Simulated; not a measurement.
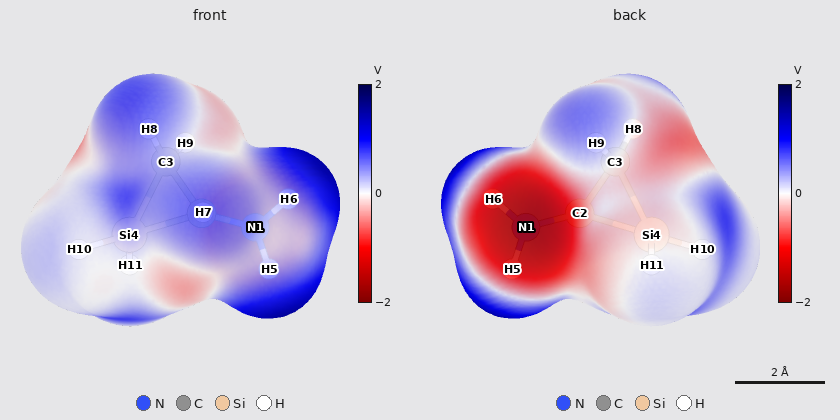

The picture shows: C₂H₇NSi (SMILES NC1C[SiH2]1). The electrostatic potential painted on the density surface at 0.002 e/bohr³, seen from the front and from behind; the colour scale runs from red (negative) to blue (positive).

Geometry: PBE0-D4/def2-TZVP.

Method: RKS PBE0-D4/def2-TZVPP.

The calculation's input:

```
crystal:
  periodic: [false, false, false]
  atoms:
    - {symbol: N, position_ang: [-1.337217, 0.826076, -0.314151]}
    - {symbol: C, position_ang: [0.048130, 0.587387, -0.015126]}
    - {symbol: C, position_ang: [0.296138, -0.519690, 1.025200]}
    - {symbol: Si, position_ang: [0.844954, -0.955872, -0.685052]}
    - {symbol: H, position_ang: [-1.450353, 1.288254, -1.205983]}
    - {symbol: H, position_ang: [-1.773953, 1.401479, 0.397493]}
    - {symbol: H, position_ang: [0.701428, 1.454152, 0.118637]}
    - {symbol: H, position_ang: [1.025095, -0.311653, 1.801261]}
    - {symbol: H, position_ang: [-0.607948, -0.996975, 1.390622]}
    - {symbol: H, position_ang: [2.288737, -0.939911, -1.005460]}
    - {symbol: H, position_ang: [0.030288, -1.890147, -1.486841]}
basis:
  gaussian: {orbitals: def2-TZVPP}
hamiltonian: {xc: pbe0, dispersion: d4}
output: {orbitals: {seedname: orbitals}}
```

Run with:

```sh
dft run in.yaml --threads 2 --pin off --events-out ev --progress --plain --max-ram 4352MiB
```

> Which sites attract a positive test charge, and which a negative one?

A positive charge is drawn to the negative regions and a negative charge to the positive ones. The most negative region (about −1.6 V) lies over N1, the most positive (about +1.4 V) over H5 and H6. N1 is a likely acceptor of a hydrogen bond.

A run of the PBE0-D4/def2-TZVPP single point behind this (11 atoms in its input) took 4.4 s of wall time on 2 threads of Arm Neoverse V1. The host was shared with other jobs. The program was a development build.
